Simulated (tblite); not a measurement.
Geometry relaxation of C4H7F5Si

System: C4H7F5Si.
Method: GFN2-xTB geometry optimisation, gas phase (tblite 0.8.0).

It belongs to a series of runs on one base structure; here: H on C replaced by CF3.

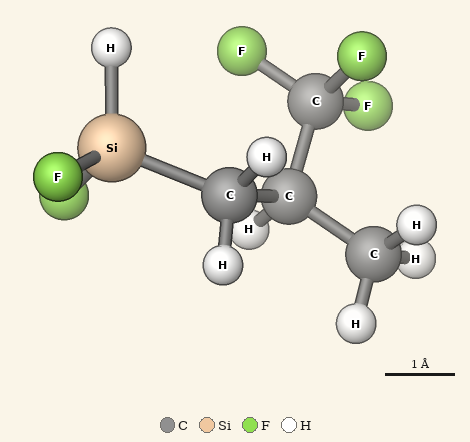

Fig. 1: The structure as given in the input (ball-and-stick view, seen at a tilt).

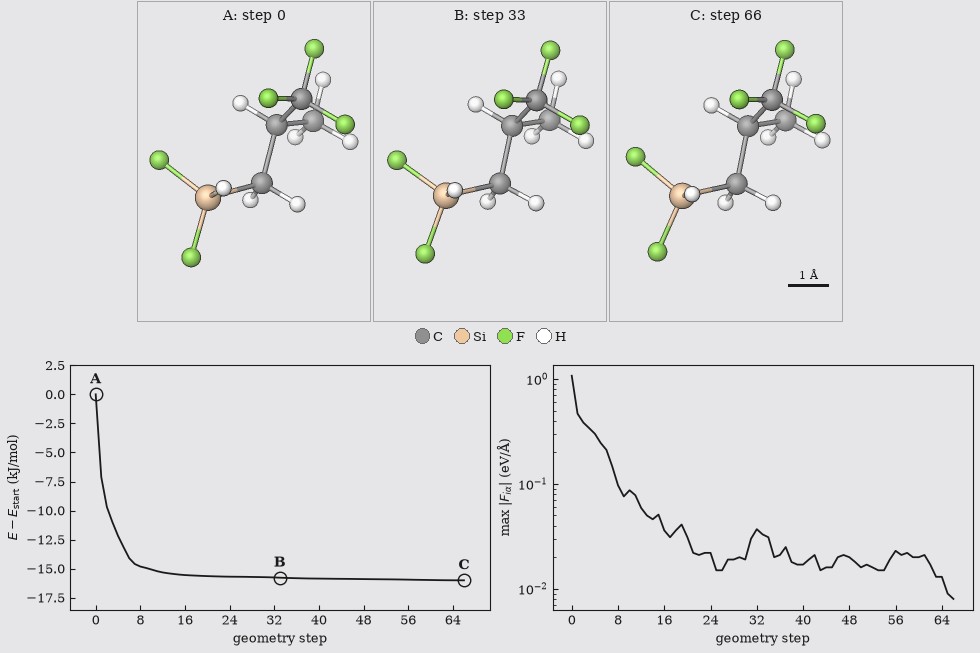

Fig. 2: Frames of the relaxation (ball-and-stick view, seen at a tilt) above the curves, on which the letters mark them (steps are counted from 0).

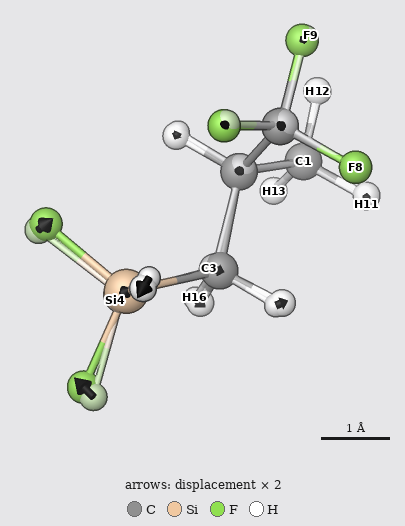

Fig. 3: Start (faint) and end (solid) with the displacements as black arrows, magnified 2 times (ball-and-stick view, seen at a tilt). The two geometries are laid on each other by the best rigid fit. F6 moves most after the best rigid fit: 0.23 Å. By element the largest moves are F 0.23 Å, H 0.19 Å, Si 0.10 Å, C 0.08 Å. Distances before and after: Si4–H17 1.478 → 1.438 Å, C3–Si4 1.865 → 1.897 Å, Si4–F5 1.621 → 1.599 Å, C1–H12 1.106 → 1.087 Å. Among the angles that change: C3–Si4–H17 112.5° → 121.3°, F5–Si4–F6 109.1° → 102.1°, C3–C2–C7 113.2° → 110.0°. Over 66 geometry steps the energy falls by 16.0 kJ/mol. Largest force component: 1.1 eV/Å at the start, 0.008 eV/Å at the end. (Atoms are counted from 1 in the order of the input.)

The input that produced these results follows, with the program's output.

## The input
```
{"job": {"kind": "relax", "xc": "GFN2-xTB", "basis": "xTB"}, "charge": 0, "multiplicity": 1}
C     -1.597500    -1.192500    -0.283400
C     -0.505000    -0.305400     0.301100
C      0.716900    -0.288800    -0.651200
Si     2.309400     0.456200    -0.027700
F      2.595300    -0.198900     1.427000
F      3.475900     0.029400    -1.032800
C     -1.053500     1.086300     0.599100
F     -1.422700     1.712800    -0.529300
F     -2.123000     1.018200     1.419200
F     -0.137100     1.858300     1.215000
H     -1.964300    -0.793500    -1.240900
H     -2.466000    -1.256400     0.399000
H     -1.248700    -2.207600    -0.442700
H     -0.188000    -0.760800     1.260900
H      0.426100     0.243200    -1.577600
H      0.937400    -1.316900    -0.931400
H      2.237900     1.928400     0.085800
```

The first line tells a small driver script what to run in tblite; the rest is the geometry in Å.

Command:
```bash
OMP_NUM_THREADS=1 python <driver script> task.json out
```

## What the program printed
```
step      E/eV     max force
  0   -1025.14616    1.380
  1   -1025.21994    0.511
  2   -1025.24658    0.432
  3   -1025.26020    0.432
  4   -1025.27237    0.370
  5   -1025.28251    0.249
  6   -1025.29224    0.253
  7   -1025.29747    0.217
  8   -1025.29973    0.109
  9   -1025.30096    0.083
 10   -1025.30240    0.102
 11   -1025.30387    0.124
 12   -1025.30500    0.088
 13   -1025.30576    0.060
 14   -1025.30638    0.057
 15   -1025.30693    0.057
 16   -1025.30734    0.048
 17   -1025.30761    0.031
 18   -1025.30784    0.040
 19   -1025.30807    0.043
 20   -1025.30827    0.033
 21   -1025.30843    0.027
 22   -1025.30857    0.027
 23   -1025.30870    0.025
 24   -1025.30878    0.025
 25   -1025.30883    0.017
 26   -1025.30887    0.023
 27   -1025.30893    0.029
 28   -1025.30902    0.025
 29   -1025.30910    0.025
 30   -1025.30919    0.027
 31   -1025.30930    0.039
 32   -1025.30947    0.051
 33   -1025.30967    0.047
 34   -1025.30986    0.040
 35   -1025.31001    0.027
 36   -1025.31014    0.030
 37   -1025.31026    0.032
 38   -1025.31037    0.020
 39   -1025.31043    0.020
 40   -1025.31048    0.020
 41   -1025.31054    0.022
 42   -1025.31060    0.023
 43   -1025.31066    0.017
 44   -1025.31070    0.018
 45   -1025.31074    0.019
 46   -1025.31080    0.022
 47   -1025.31087    0.022
 48   -1025.31093    0.021
 49   -1025.31099    0.019
 50   -1025.31104    0.018
 51   -1025.31109    0.018
 52   -1025.31114    0.017
 53   -1025.31119    0.019
 54   -1025.31125    0.020
 55   -1025.31133    0.026
 56   -1025.31142    0.028
 57   -1025.31152    0.022
 58   -1025.31160    0.023
 59   -1025.31167    0.022
 60   -1025.31175    0.025
 61   -1025.31184    0.024
 62   -1025.31191    0.018
 63   -1025.31196    0.014
 64   -1025.31199    0.014
 65   -1025.31201    0.012
 66   -1025.31203    0.010
```

## Trajectory as extended XYZ (Å, eV, eV/Å), 13 of the 67 frames kept, from step=0 to step=66
```
17
Properties=species:S:1:pos:R:3:forces:R:3 step=0 energy=-1025.14616
C    -1.5975   -1.1925   -0.2834   -1.0000   0.1320  -0.0340
C    -0.5050   -0.3054    0.3011    0.6660  -0.7690   0.1310
C     0.7169   -0.2888   -0.6512   -0.7610   0.3170  -0.3950
Si    2.3094    0.4562   -0.0277   -0.0140   1.0760   0.8640
F     2.5953   -0.1989    1.4270    0.1100   0.2190  -0.6770
F     3.4759    0.0294   -1.0328    0.0220  -0.0640   0.2220
C    -1.0535    1.0863    0.5991    0.2510  -0.6200  -0.0290
F    -1.4227    1.7128   -0.5293   -0.0620   0.1440   0.3340
F    -2.1230    1.0182    1.4192    0.2630   0.2630  -0.3230
F    -0.1371    1.8583    1.2150   -0.3190   0.0620  -0.1170
H    -1.9643   -0.7935   -1.2409    0.1940  -0.1050   0.2920
H    -2.4660   -1.2564    0.3990    0.4150   0.1080  -0.2720
H    -1.2487   -2.2076   -0.4427    0.1590   0.0570  -0.0090
H    -0.1880   -0.7608    1.2609   -0.1070   0.3880  -0.2120
H     0.4261    0.2432   -1.5776    0.0280  -0.3270   0.3090
H     0.9374   -1.3169   -0.9314   -0.1960  -0.1680  -0.0850
H     2.2379    1.9284    0.0858    0.3510  -0.7120   0.0000
17
Properties=species:S:1:pos:R:3:forces:R:3 step=6 energy=-1025.29224
C    -1.6200   -1.1990   -0.2817   -0.0730   0.0300   0.0280
C    -0.4955   -0.3423    0.2964    0.0150   0.0630   0.0760
C     0.6930   -0.2917   -0.6656   -0.1590   0.0290  -0.0840
Si    2.2648    0.5071   -0.0100    0.1100   0.1830   0.1360
F     2.6355   -0.1882    1.3809   -0.0020   0.0170   0.0130
F     3.4548    0.0313   -0.9615    0.0990  -0.0460  -0.0500
C    -1.0341    1.0480    0.5866   -0.0970   0.1280   0.0460
F    -1.4203    1.7131   -0.5093    0.0310  -0.0210  -0.2110
F    -2.1050    1.0212    1.3917   -0.0890  -0.0980   0.0910
F    -0.1467    1.8500    1.2019    0.1490  -0.0590   0.0200
H    -1.9558   -0.7882   -1.2340    0.0050  -0.0220   0.0680
H    -2.4672   -1.2410    0.4027    0.0600  -0.0290  -0.0740
H    -1.2454   -2.2044   -0.4488   -0.0830  -0.0490   0.0050
H    -0.1795   -0.7401    1.2680    0.0030  -0.0380  -0.0500
H     0.3916    0.2187   -1.5823   -0.1040  -0.0330  -0.0200
H     0.9138   -1.3217   -0.9483    0.0560  -0.0700  -0.0400
H     2.3092    1.9393    0.1035    0.0810   0.0140   0.0450
17
Properties=species:S:1:pos:R:3:forces:R:3 step=11 energy=-1025.30387
C    -1.6235   -1.1997   -0.2776    0.0010  -0.0200  -0.0090
C    -0.4981   -0.3422    0.2973    0.0190  -0.0120  -0.0020
C     0.6865   -0.2849   -0.6724    0.0170   0.0110   0.0060
Si    2.2693    0.5257   -0.0063   -0.0590  -0.0760  -0.0780
F     2.6398   -0.1812    1.3795   -0.0370   0.0260   0.0140
F     3.4614    0.0278   -0.9510    0.0070   0.0060  -0.0060
C    -1.0394    1.0490    0.5860    0.0380  -0.0290  -0.0140
F    -1.4120    1.7052   -0.5241   -0.0050  -0.0170   0.0450
F    -2.1099    1.0165    1.3941    0.0240   0.0430  -0.0460
F    -0.1354    1.8373    1.1987   -0.0290  -0.0040  -0.0060
H    -1.9571   -0.7879   -1.2261   -0.0380   0.0190  -0.0500
H    -2.4698   -1.2448    0.4001   -0.0510   0.0130   0.0560
H    -1.2631   -2.2092   -0.4465    0.0030  -0.0510  -0.0010
H    -0.1765   -0.7441    1.2627    0.0170  -0.0300   0.0220
H     0.3609    0.2093   -1.5902    0.0070   0.0140   0.0140
H     0.9183   -1.3183   -0.9531    0.0370   0.0710   0.0260
H     2.3416    1.9537    0.1190    0.0490   0.0370   0.0290
17
Properties=species:S:1:pos:R:3:forces:R:3 step=16 energy=-1025.30734
C    -1.6295   -1.2046   -0.2773    0.0090   0.0080   0.0160
C    -0.4981   -0.3493    0.2981   -0.0070  -0.0040  -0.0090
C     0.6838   -0.2774   -0.6740    0.0110  -0.0110   0.0000
Si    2.2684    0.5305   -0.0147    0.0070   0.0360   0.0210
F     2.6263   -0.1692    1.3791   -0.0340   0.0010  -0.0040
F     3.4658    0.0271   -0.9510   -0.0310   0.0010   0.0020
C    -1.0360    1.0435    0.5848   -0.0110  -0.0050   0.0060
F    -1.4080    1.6977   -0.5263    0.0230  -0.0040  -0.0100
F    -2.1095    1.0232    1.3873   -0.0100  -0.0070   0.0150
F    -0.1328    1.8319    1.1971    0.0070  -0.0040  -0.0080
H    -1.9656   -0.7883   -1.2263    0.0010  -0.0320   0.0360
H    -2.4753   -1.2432    0.4062    0.0230   0.0100  -0.0120
H    -1.2746   -2.2186   -0.4448   -0.0160   0.0300  -0.0030
H    -0.1717   -0.7543    1.2621   -0.0090  -0.0070  -0.0210
H     0.3491    0.2111   -1.5911    0.0180   0.0200   0.0060
H     0.9328   -1.3053   -0.9511    0.0070  -0.0250  -0.0220
H     2.3678    1.9573    0.1319    0.0150  -0.0080  -0.0120
17
Properties=species:S:1:pos:R:3:forces:R:3 step=22 energy=-1025.30857
C    -1.6304   -1.2052   -0.2741   -0.0160  -0.0100  -0.0120
C    -0.4965   -0.3523    0.2960   -0.0120  -0.0100   0.0050
C     0.6860   -0.2773   -0.6755   -0.0160   0.0110  -0.0020
Si    2.2650    0.5375   -0.0133    0.0130   0.0120   0.0210
F     2.6080   -0.1655    1.3822   -0.0100   0.0010   0.0130
F     3.4574    0.0269   -0.9516   -0.0010  -0.0050   0.0020
C    -1.0345    1.0398    0.5844    0.0100   0.0110  -0.0040
F    -1.4008    1.6934   -0.5288   -0.0090   0.0040  -0.0130
F    -2.1091    1.0237    1.3861    0.0090  -0.0150  -0.0090
F    -0.1307    1.8280    1.1954    0.0200   0.0030   0.0150
H    -1.9713   -0.7942   -1.2221   -0.0030   0.0130  -0.0060
H    -2.4738   -1.2390    0.4119    0.0140  -0.0030   0.0060
H    -1.2808   -2.2195   -0.4437    0.0050  -0.0110   0.0140
H    -0.1712   -0.7615    1.2576    0.0130   0.0010   0.0070
H     0.3528    0.2180   -1.5890   -0.0020   0.0010  -0.0170
H     0.9393   -1.3035   -0.9576   -0.0070   0.0070  -0.0090
H     2.3835    1.9629    0.1322   -0.0070  -0.0090  -0.0110
17
Properties=species:S:1:pos:R:3:forces:R:3 step=28 energy=-1025.30902
C    -1.6310   -1.2068   -0.2737    0.0030   0.0010   0.0070
C    -0.4962   -0.3537    0.2941    0.0170   0.0090  -0.0060
C     0.6847   -0.2741   -0.6784    0.0100  -0.0050  -0.0110
Si    2.2629    0.5389   -0.0093   -0.0120  -0.0160  -0.0150
F     2.5969   -0.1627    1.3890   -0.0050   0.0040   0.0050
F     3.4535    0.0247   -0.9478    0.0120  -0.0110   0.0110
C    -1.0314    1.0391    0.5831   -0.0010  -0.0060   0.0000
F    -1.3977    1.6938   -0.5299    0.0050   0.0050   0.0120
F    -2.1063    1.0203    1.3838    0.0020   0.0130   0.0060
F    -0.1258    1.8249    1.1962   -0.0130  -0.0070  -0.0040
H    -1.9743   -0.7946   -1.2201   -0.0010  -0.0030  -0.0100
H    -2.4705   -1.2394    0.4158   -0.0190  -0.0010   0.0160
H    -1.2827   -2.2219   -0.4398    0.0100  -0.0080  -0.0090
H    -0.1677   -0.7627    1.2552    0.0040   0.0030  -0.0040
H     0.3529    0.2220   -1.5925   -0.0050   0.0050   0.0080
H     0.9393   -1.2991   -0.9638   -0.0010   0.0000  -0.0070
H     2.3862    1.9634    0.1281   -0.0070   0.0160   0.0020
17
Properties=species:S:1:pos:R:3:forces:R:3 step=33 energy=-1025.30967
C    -1.6307   -1.2103   -0.2693   -0.0060  -0.0020  -0.0110
C    -0.4924   -0.3543    0.2880   -0.0290  -0.0140   0.0090
C     0.6831   -0.2709   -0.6902   -0.0120  -0.0010   0.0170
Si    2.2567    0.5367   -0.0086    0.0330   0.0330   0.0020
F     2.5735   -0.1514    1.4011   -0.0140   0.0060  -0.0210
F     3.4569    0.0116   -0.9285    0.0150  -0.0140   0.0110
C    -1.0271    1.0372    0.5821    0.0030   0.0130   0.0070
F    -1.3907    1.7005   -0.5262   -0.0120  -0.0070  -0.0120
F    -2.1011    1.0196    1.3839   -0.0010  -0.0020  -0.0010
F    -0.1190    1.8172    1.1976    0.0140   0.0160   0.0230
H    -1.9787   -0.8000   -1.2157   -0.0040  -0.0110   0.0120
H    -2.4677   -1.2414    0.4258    0.0320  -0.0040  -0.0210
H    -1.2815   -2.2258   -0.4373   -0.0060   0.0180   0.0070
H    -0.1560   -0.7607    1.2474   -0.0010  -0.0090   0.0010
H     0.3479    0.2344   -1.5978    0.0050  -0.0090  -0.0020
H     0.9383   -1.2935   -0.9818   -0.0140  -0.0060  -0.0210
H     2.3813    1.9631    0.1196   -0.0040  -0.0070  -0.0020
17
Properties=species:S:1:pos:R:3:forces:R:3 step=38 energy=-1025.31037
C    -1.6297   -1.2131   -0.2671    0.0040   0.0030   0.0000
C    -0.4908   -0.3552    0.2841    0.0180   0.0080   0.0000
C     0.6812   -0.2676   -0.6990    0.0080   0.0050  -0.0110
Si    2.2550    0.5388   -0.0115   -0.0100  -0.0140  -0.0080
F     2.5464   -0.1381    1.4084   -0.0020  -0.0010   0.0030
F     3.4664   -0.0060   -0.9048    0.0060   0.0010   0.0070
C    -1.0220    1.0374    0.5835   -0.0030  -0.0060   0.0040
F    -1.3855    1.7043   -0.5233    0.0080  -0.0040   0.0070
F    -2.0964    1.0200    1.3843   -0.0020  -0.0030   0.0080
F    -0.1115    1.8125    1.2032   -0.0120   0.0020  -0.0100
H    -1.9858   -0.8073   -1.2114   -0.0010   0.0110  -0.0110
H    -2.4607   -1.2452    0.4330   -0.0120  -0.0010   0.0100
H    -1.2807   -2.2279   -0.4338    0.0130  -0.0080  -0.0030
H    -0.1464   -0.7624    1.2402   -0.0140  -0.0100   0.0070
H     0.3436    0.2440   -1.6019   -0.0040   0.0080  -0.0020
H     0.9327   -1.2875   -1.0043   -0.0070   0.0020   0.0150
H     2.3772    1.9653    0.1106    0.0110   0.0060  -0.0150
17
Properties=species:S:1:pos:R:3:forces:R:3 step=44 energy=-1025.31070
C    -1.6285   -1.2138   -0.2667    0.0030   0.0040   0.0010
C    -0.4890   -0.3552    0.2829   -0.0010   0.0050   0.0010
C     0.6797   -0.2644   -0.7046    0.0000  -0.0030   0.0120
Si    2.2540    0.5383   -0.0140   -0.0040  -0.0050  -0.0010
F     2.5311   -0.1316    1.4120   -0.0020   0.0020   0.0040
F     3.4743   -0.0147   -0.8899   -0.0020  -0.0020   0.0000
C    -1.0204    1.0363    0.5858    0.0000   0.0020  -0.0020
F    -1.3825    1.7045   -0.5206   -0.0160  -0.0010   0.0030
F    -2.0945    1.0173    1.3873    0.0010   0.0000  -0.0030
F    -0.1107    1.8126    1.2048    0.0000  -0.0060   0.0040
H    -1.9881   -0.8079   -1.2101    0.0030   0.0010   0.0010
H    -2.4574   -1.2475    0.4366   -0.0030  -0.0040  -0.0050
H    -1.2761   -2.2279   -0.4334   -0.0040   0.0030  -0.0090
H    -0.1462   -0.7667    1.2380    0.0100   0.0070  -0.0070
H     0.3400    0.2515   -1.6048    0.0000  -0.0100   0.0150
H     0.9275   -1.2847   -1.0111    0.0050   0.0070  -0.0040
H     2.3798    1.9657    0.0978    0.0090   0.0000  -0.0120
17
Properties=species:S:1:pos:R:3:forces:R:3 step=50 energy=-1025.31104
C    -1.6272   -1.2136   -0.2667   -0.0010  -0.0050  -0.0060
C    -0.4879   -0.3549    0.2829   -0.0100  -0.0110   0.0030
C     0.6788   -0.2621   -0.7060   -0.0070   0.0000  -0.0030
Si    2.2536    0.5372   -0.0154    0.0110   0.0120   0.0050
F     2.5144   -0.1226    1.4184    0.0030   0.0100   0.0030
F     3.4810   -0.0260   -0.8744   -0.0050  -0.0160  -0.0050
C    -1.0207    1.0353    0.5883   -0.0030  -0.0030   0.0040
F    -1.3875    1.7046   -0.5160    0.0000   0.0000   0.0030
F    -2.0934    1.0139    1.3914   -0.0010  -0.0040   0.0080
F    -0.1104    1.8107    1.2072    0.0020   0.0060  -0.0040
H    -1.9883   -0.8059   -1.2089    0.0000   0.0040   0.0070
H    -2.4557   -1.2517    0.4373    0.0120  -0.0010  -0.0130
H    -1.2727   -2.2262   -0.4386   -0.0070   0.0010  -0.0010
H    -0.1410   -0.7678    1.2355   -0.0030   0.0050   0.0110
H     0.3350    0.2564   -1.6022    0.0060   0.0070  -0.0150
H     0.9255   -1.2805   -1.0180    0.0040  -0.0070   0.0000
H     2.3893    1.9652    0.0754   -0.0010   0.0020   0.0020
17
Properties=species:S:1:pos:R:3:forces:R:3 step=55 energy=-1025.31133
C    -1.6255   -1.2140   -0.2692   -0.0010   0.0040   0.0050
C    -0.4880   -0.3560    0.2841    0.0160   0.0140  -0.0080
C     0.6782   -0.2604   -0.7062    0.0160   0.0050   0.0000
Si    2.2556    0.5382   -0.0164   -0.0110  -0.0090  -0.0080
F     2.5061   -0.1111    1.4241    0.0080   0.0160  -0.0010
F     3.4822   -0.0413   -0.8666   -0.0130  -0.0080   0.0050
C    -1.0226    1.0335    0.5919    0.0030   0.0030  -0.0050
F    -1.3942    1.7030   -0.5107   -0.0050  -0.0040  -0.0040
F    -2.0928    1.0099    1.3985    0.0100  -0.0050   0.0050
F    -0.1112    1.8112    1.2068   -0.0010  -0.0050   0.0000
H    -1.9877   -0.8006   -1.2079    0.0020   0.0020  -0.0130
H    -2.4536   -1.2559    0.4335   -0.0180  -0.0010   0.0190
H    -1.2726   -2.2259   -0.4456    0.0090  -0.0040  -0.0080
H    -0.1398   -0.7664    1.2378   -0.0080  -0.0100  -0.0120
H     0.3351    0.2598   -1.6026    0.0020  -0.0050   0.0110
H     0.9259   -1.2785   -1.0204   -0.0040   0.0090   0.0070
H     2.3979    1.9666    0.0590   -0.0020  -0.0040   0.0070
17
Properties=species:S:1:pos:R:3:forces:R:3 step=60 energy=-1025.31175
C    -1.6243   -1.2144   -0.2710   -0.0010   0.0060  -0.0090
C    -0.4858   -0.3560    0.2817   -0.0160  -0.0100   0.0030
C     0.6784   -0.2555   -0.7100   -0.0170  -0.0080   0.0040
Si    2.2547    0.5394   -0.0190    0.0070   0.0020   0.0100
F     2.4882   -0.0818    1.4361    0.0070   0.0040   0.0130
F     3.4806   -0.0739   -0.8454    0.0040  -0.0010  -0.0050
C    -1.0223    1.0308    0.5957    0.0020  -0.0040   0.0030
F    -1.4042    1.7009   -0.5030   -0.0040   0.0000   0.0070
F    -2.0857    1.0007    1.4111    0.0010   0.0030  -0.0030
F    -0.1091    1.8093    1.2064    0.0060   0.0060  -0.0100
H    -1.9882   -0.7951   -1.2070   -0.0120  -0.0070   0.0030
H    -2.4508   -1.2625    0.4351    0.0200   0.0040  -0.0140
H    -1.2697   -2.2248   -0.4571    0.0020   0.0180   0.0090
H    -0.1373   -0.7689    1.2339    0.0070  -0.0130  -0.0080
H     0.3341    0.2684   -1.6031   -0.0070   0.0020  -0.0020
H     0.9248   -1.2718   -1.0286    0.0040  -0.0080  -0.0010
H     2.4097    1.9672    0.0343   -0.0010   0.0040   0.0000
17
Properties=species:S:1:pos:R:3:forces:R:3 step=66 energy=-1025.31203
C    -1.6241   -1.2124   -0.2752   -0.0030  -0.0030   0.0000
C    -0.4865   -0.3566    0.2814    0.0020  -0.0010   0.0000
C     0.6780   -0.2549   -0.7088    0.0070   0.0020  -0.0010
Si    2.2558    0.5396   -0.0181    0.0020   0.0040   0.0030
F     2.4881   -0.0649    1.4444    0.0000   0.0010  -0.0010
F     3.4777   -0.0895   -0.8393    0.0000   0.0070   0.0050
C    -1.0230    1.0293    0.5986    0.0000   0.0020   0.0000
F    -1.4138    1.6981   -0.4978   -0.0020  -0.0010  -0.0040
F    -2.0819    0.9968    1.4196    0.0040   0.0040   0.0080
F    -0.1080    1.8112    1.2020    0.0050  -0.0010  -0.0010
H    -1.9913   -0.7913   -1.2089   -0.0010  -0.0010  -0.0010
H    -2.4486   -1.2644    0.4318   -0.0060  -0.0010   0.0010
H    -1.2666   -2.2207   -0.4637   -0.0040  -0.0030  -0.0040
H    -0.1377   -0.7747    1.2310   -0.0020  -0.0020   0.0040
H     0.3330    0.2699   -1.6013    0.0020   0.0000  -0.0020
H     0.9255   -1.2710   -1.0281   -0.0010   0.0000  -0.0020
H     2.4162    1.9677    0.0225   -0.0020  -0.0060  -0.0030
```

## Key numbers

| quantity | value |
| --- | --- |
| outcome | converged |
| total energy | −1025.3120 eV |
| hardware | 1 CPU thread, shared host |
| peak memory | 0.18 GiB |

Timing: the GFN2-xTB geometry optimisation behind this (17 atoms in its input) needed 0.49 s (wall time) on one thread of Arm Neoverse V1. The machine was shared with other jobs.
